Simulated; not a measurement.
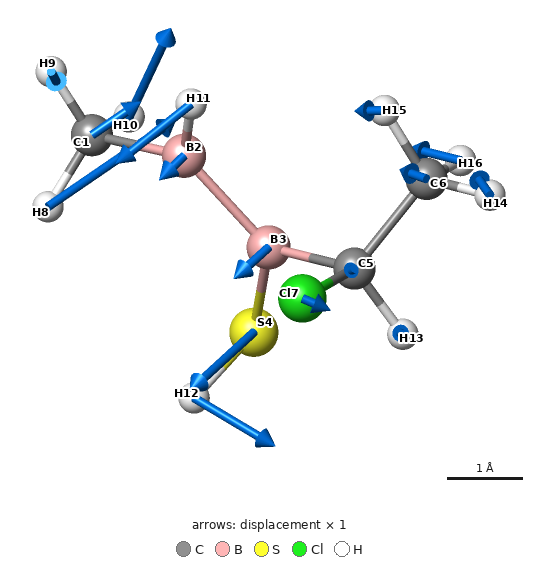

This is a relaxation of C3H9B2ClS. The starting structure is drawn; blue arrows show the displacements, at their true length. The two geometries are superimposed by the best rigid fit.

Style: ball-and-stick. Shown at a tilt.

The run prepares the start of a later molecular dynamics calculation, from a guessed geometry.

Level of theory: RKS PBE/STO-3G.

The input:
```yaml
crystal:
  periodic: [false, false, false]
  atoms:
    - { symbol: C, position_ang: [0.4011, -2.587, -0.7044] }
    - { symbol: B, position_ang: [0.3903, -1.2074, 0.138] }
    - { symbol: B, position_ang: [-0.0303, 0.2687, -0.5575] }
    - { symbol: S, position_ang: [-0.4185, 0.3567, -2.3642] }
    - { symbol: C, position_ang: [0.0536, 1.6115, 0.2956] }
    - { symbol: C, position_ang: [-0.9406, 1.6026, 1.4731] }
    - { symbol: Cl, position_ang: [1.7318, 1.8909, 0.9294] }
    - { symbol: H, position_ang: [1.0936, -2.4431, -1.578] }
    - { symbol: H, position_ang: [0.6552, -3.3827, -0.0366] }
    - { symbol: H, position_ang: [-0.6738, -2.7088, -1.0732] }
    - { symbol: H, position_ang: [0.7055, -1.2497, 1.2959] }
    - { symbol: H, position_ang: [0.8615, 0.5381, -2.7491] }
    - { symbol: H, position_ang: [-0.2583, 2.4958, -0.3673] }
    - { symbol: H, position_ang: [-0.9403, 2.5684, 2.0322] }
    - { symbol: H, position_ang: [-0.687, 0.7618, 2.1956] }
    - { symbol: H, position_ang: [-1.9667, 1.4614, 1.1148] }
basis:
  gaussian: { orbitals: STO-3G }
hamiltonian:
  xc: pbe
relax:
  f_tol: 0.02
  max_steps: 40
scf:
  lower_state_search: "off"
```

Launched with:
```bash
dft run input.yaml --threads 1 --pin off --max-ram 2048MiB --backend cpu --events-out ev --progress --plain --runs-dir out
```

> Atoms of which element are displaced furthest, and by how much?

Hydrogen: up to 2.25 Å, against 1.56 Å for sulfur.

> What did the optimiser do to the structure, and how much energy did it gain?

After 35 accepted moves (37 points after the start) the energy has fallen by 48.5 kcal/mol. Largest force component: 2.8 eV/Å at the start, 0.018 eV/Å at the end. The line search rejected the trial steps at points 15, 25 of the run, counted from 0. H8 moves most after the best rigid fit: 2.25 Å. Largest moves by element: H 2.25 Å, S 1.56 Å, C 0.80 Å, B 0.71 Å, Cl 0.42 Å. Among the contacts that change: B3–S4 1.850 → 1.760 Å, C5–Cl7 1.816 → 1.890 Å, C1–H9 1.069 → 1.109 Å, C1–B2 1.616 → 1.580 Å. Bond angles that change, for instance: B3–C5–Cl7 111.4° → 102.6°, B2–C1–H8 107.5° → 115.9°, H8–C1–H9 115.7° → 108.6°. Among other motions, groups turn about B3–S4 by about 90°, B2–B3 by about 85°, C1–B2 by about 55°.

Limits of the set-up: STO-3G is a minimal basis, so the numbers are rough.

Cost: the PBE/STO-3G relaxation behind this (16 atoms in its input) took 4 min of wall time on one thread (processor not recorded). The program was a development build.
